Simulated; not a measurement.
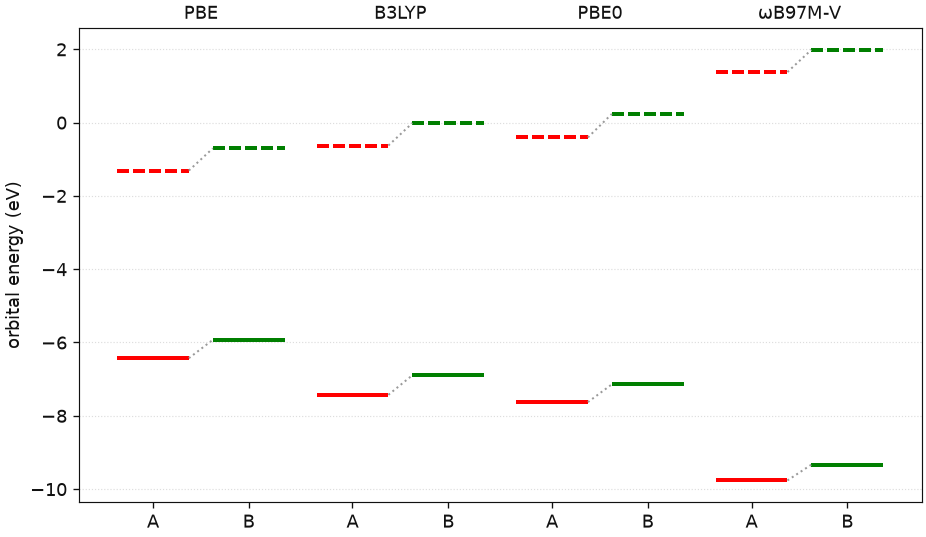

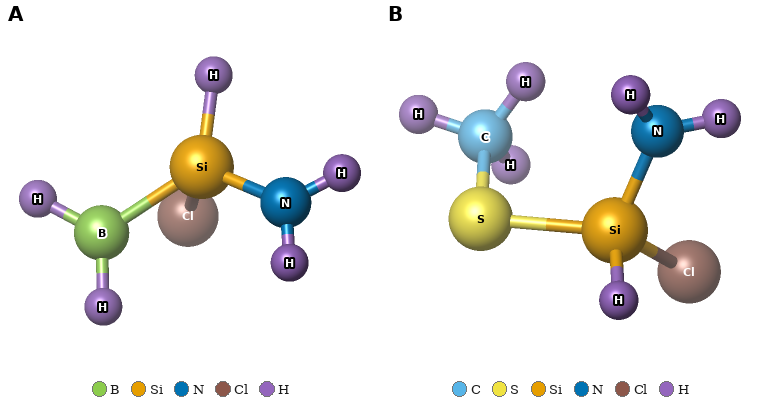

One change: A, BSiNH₅Cl (SMILES B[Si@@H](N)Cl), becomes B, CH₆ClNSSi (SMILES CS[Si@H](N)Cl). BH₂ on Si is replaced by CH₃S (bound through S). HOMO (solid) and LUMO (dashed) computed in def2-TZVPP at PBE0-D4/def2-TZVP geometries, both minima by their frequencies, gas phase. Empty levels above zero depend strongly on the basis.

Q: What does the change do to HOMO and LUMO?

A: PBE: the HOMO rises by 0.50 eV, the LUMO rises by 0.61 eV, and the separation goes from 5.12 to 5.22 eV. B3LYP: the HOMO rises by 0.53 eV, the LUMO rises by 0.61 eV, and the separation goes from 6.80 to 6.88 eV. PBE0: the HOMO rises by 0.49 eV, the LUMO rises by 0.64 eV, and the separation goes from 7.22 to 7.38 eV. ωB97M-V: the HOMO rises by 0.43 eV, the LUMO rises by 0.61 eV, and the separation goes from 11.14 to 11.32 eV.

Q: Do the functionals agree on the effect?

A: They agree on the direction for both levels; the HOMO shift lies between 0.43 and 0.53 eV and the LUMO shift between 0.61 and 0.64 eV, while the separations themselves differ by up to 6.1 eV between functionals.

Known limits of this run: one conformer of each flexible molecule.
